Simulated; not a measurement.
# Calculations on SiHCl$_{4}$F

Part 1: Relaxation

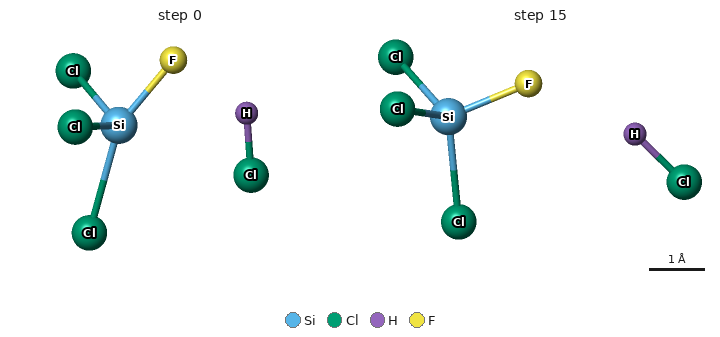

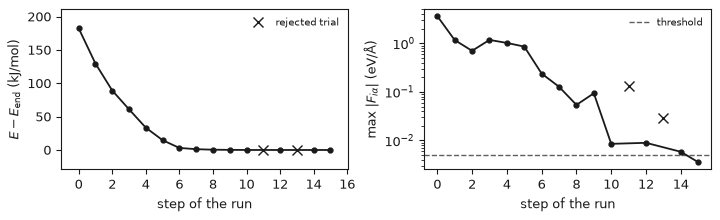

First and last geometry of a relaxation of SiHCl4F (started from a transition state, displaced along its imaginary mode), with the history of the run. A ball-and-stick model, seen at a tilt.

Level of theory: RKS PBE0-D4/def2-TZVP.

Input
```yaml
crystal:
  periodic: [false, false, false]
  atoms:
    - {symbol: Si, position_ang: [-0.498518, -0.076373, -0.101316]}
    - {symbol: Cl, position_ang: [2.083060, -0.169879, 0.068108]}
    - {symbol: Cl, position_ang: [-0.227569, -1.784089, -1.313662]}
    - {symbol: Cl, position_ang: [-1.573151, -0.955172, 1.381371]}
    - {symbol: Cl, position_ang: [-1.303097, 1.142905, -1.512493]}
    - {symbol: H, position_ang: [1.566305, 0.709555, 0.659402]}
    - {symbol: F, position_ang: [-0.046930, 1.133054, 0.818391]}
basis:
  gaussian: {orbitals: def2-TZVP}
hamiltonian: {xc: pbe0, dispersion: d4}
relax: {f_tol: 0.005, max_steps: 200}
```

Launched with:
```bash
dft run in.yaml --threads 8 --pin off --events-out ev --progress --plain --max-ram 19148MiB
```

Question: Did the run converge, and what did it change?

Answer: It converged. Over 13 accepted moves (15 points after the start) the energy falls by 182.6 kJ/mol. The largest force component goes from 3.7 to 0.0036 eV/Å. The line search rejected the trial steps at points 11, 13 of the run, counted from 0. The largest move after the best rigid fit is that of Cl2, 1.34 Å. Largest moves by element: Cl 1.34 Å, H 0.65 Å, Si 0.58 Å, F 0.45 Å. Near-neighbour distances that change, for instance: Si1–Cl2 2.589 → 4.474 Å, Cl2–Cl3 3.139 → 4.172 Å, Si1–Cl3 2.112 → 2.009 Å, Cl2–H6 1.179 → 1.281 Å. Among the angles between lasting bonds that change: Cl3–Si1–F7 156.0° → 107.8°, Cl4–Si1–F7 93.3° → 107.8°, Cl3–Si1–Cl4 97.9° → 111.1°. The run took 51 s on 8 threads of Arm Neoverse V1, with other jobs on the host.

Part 2: Relaxation

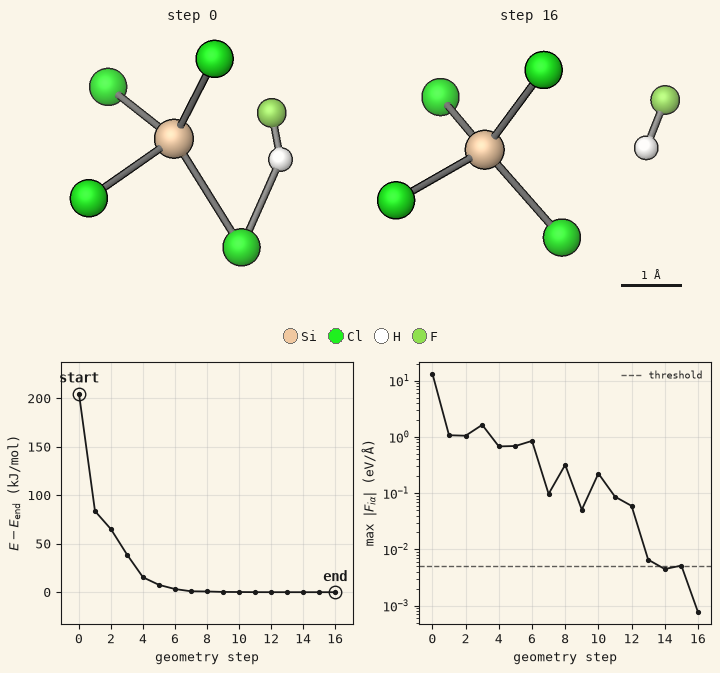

First and last geometry of a relaxation of SiHCl₄F (started from a transition state, displaced along its imaginary mode), with the history of the run. A ball-and-stick model, seen at a tilt.

Level of theory: RKS PBE0-D4/def2-TZVP. Settings: force threshold 0.005 eV/Å; at most 200 steps.

### Read the history and describe the run.

It converged. After 16 geometry steps the energy has fallen by 205.0 kJ/mol. Largest force component: 13 eV/Å at the start, 0.00077 eV/Å at the end. The largest move after the best rigid fit is that of the F atom, 1.16 Å. Largest moves by element: F 1.16 Å, H 0.62 Å, Cl 0.59 Å, Si 0.57 Å. Among the contacts that change: F–Si 2.020 → 3.739 Å, H–Si 2.108 → 3.198 Å, Cl–F 2.413 → 3.235 Å, Cl–H 1.738 → 2.355 Å. Bond angles that change, for instance: Cl–Si–Cl 93.0° → 108.1°, Cl–Si–Cl 120.0° → 108.9°, Cl–Si–Cl 101.9° → 110.2°. Cost: 55 s on 8 threads of Arm Neoverse V1 (shared host).

Part 3: Reaction

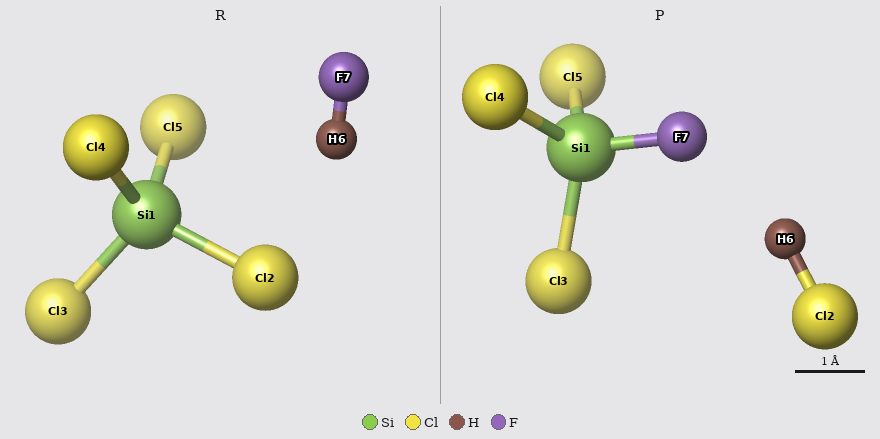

Reactant (R) and product (P) of one elementary step of SiHCl4F. Style: ball-and-stick. Shown at a tilt.

Stationary points at PBE0-D4/def2-TZVP, single-point energies with CAM-B3LYP-D4, RPA@PBE, r2SCAN0-D4 (def2-TZVPP where no basis is named). The energies are electronic, without zero-point or thermal terms, and both ends are the minima reached downhill from the saddle, with any fragments still in contact.

> Predict the saddle point between them and the barrier.

Counted by bonded pieces, R holds HF + SiCl₄ and P holds HCl + SiCl₃F. From R over the saddle to P, bonds form: Si1–F7 (3.74 → 1.80 → 1.58 Å), Cl2–H6 (2.35 → 1.46 → 1.28 Å). Bonds break: Si1–Cl2 (2.04 → 2.39 → 4.47 Å), H6–F7 (0.93 → 1.23 → 2.17 Å). The saddle has one imaginary mode, 643i cm⁻¹. With CAM-B3LYP-D4 the barrier is 138.7 kJ/mol from R and 196.4 kJ/mol from P, and P lies 57.6 kJ/mol below R.

```
       level  barrier from R (kJ/mol)  barrier from P (kJ/mol)  P less R (kJ/mol)
CAM-B3LYP-D4                    138.7                    196.4              −57.6
     RPA@PBE                    145.3                    202.1              −56.8
  r2SCAN0-D4                    136.4                    185.9              −49.5
```

The saddle point in the same view, with dashed sticks for the bonds that form or break:

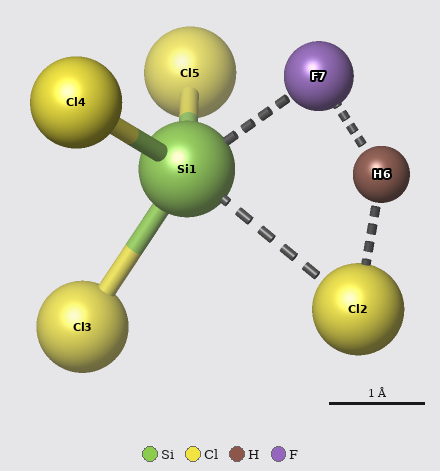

Limits of the set-up: the start holds two separate molecules, 2.4 Å apart at their closest, whose relative position is a soft coordinate.

Part 4: Reaction

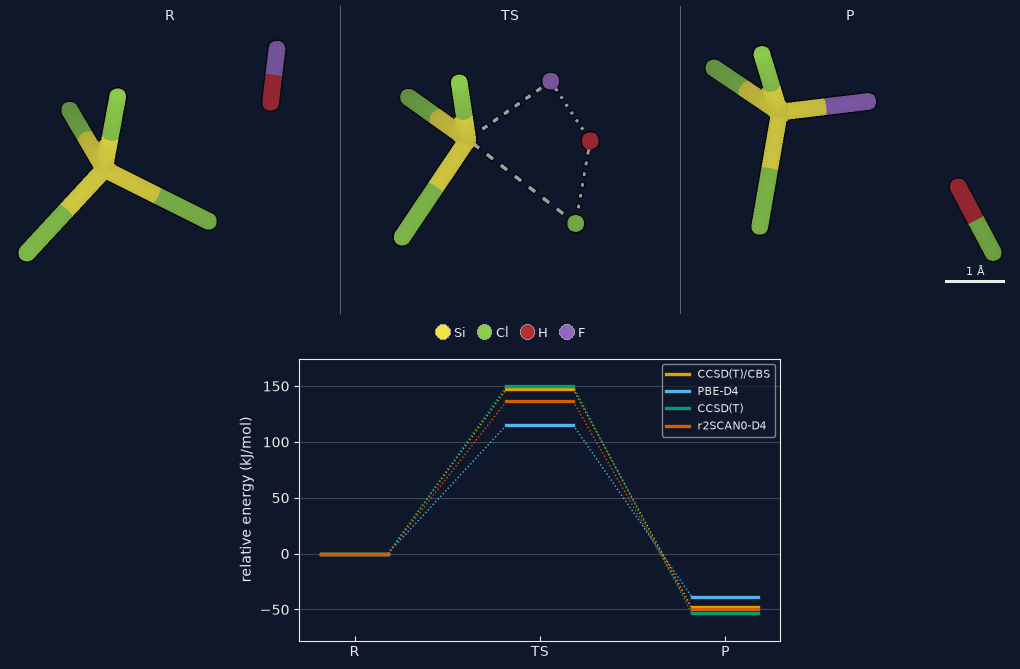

A reaction step of SiHCl4F, with its energy diagram. The picture is a stick view, seen at a tilt. Dashed sticks mark bonds that form or break.

Stationary points at PBE0-D4/def2-TZVP, single-point energies with CCSD(T)/CBS, PBE-D4, CCSD(T), r2SCAN0-D4 (def2-TZVPP where no basis is named). The energies are electronic, without zero-point or thermal terms, and both ends are the minima reached downhill from the saddle, with any fragments still in contact. CCSD(T)/CBS stands for a frozen-core estimate: MP2 correlation extrapolated from def2-TZVPP and def2-QZVPP, CCSD(T) minus MP2 from the smaller set.

Question: What happens, and what does it cost?

Answer: Counted by bonded pieces, R holds HF + SiCl₄ and P holds HCl + SiCl₃F. From R over the saddle to P, bonds form: F–Si (3.74 → 1.80 → 1.58 Å), Cl–H (2.35 → 1.46 → 1.28 Å). Bonds break: Cl–Si (2.04 → 2.39 → 4.47 Å), F–H (0.93 → 1.23 → 2.17 Å). The saddle has one imaginary mode, 643i cm⁻¹. With CCSD(T)/CBS the barrier is 147.4 kJ/mol from R and 195.5 kJ/mol from P, and P lies 48.1 kJ/mol below R.

| level | barrier from R (kJ/mol) | barrier from P (kJ/mol) | P less R (kJ/mol) |
| --- | --- | --- | --- |
| CCSD(T)/CBS | 147.4 | 195.5 | −48.1 |
| PBE-D4 | 115.1 | 153.7 | −38.6 |
| CCSD(T) | 150.1 | 203.4 | −53.4 |
| r2SCAN0-D4 | 136.4 | 185.9 | −49.5 |

Against CCSD(T)/CBS, CCSD(T) comes closest on the barrier from R (+2.7 kJ/mol) and PBE-D4 misses most (−32.3 kJ/mol).

Limits of the set-up: the start holds two separate molecules, 2.4 Å apart at their closest, whose relative position is a soft coordinate.
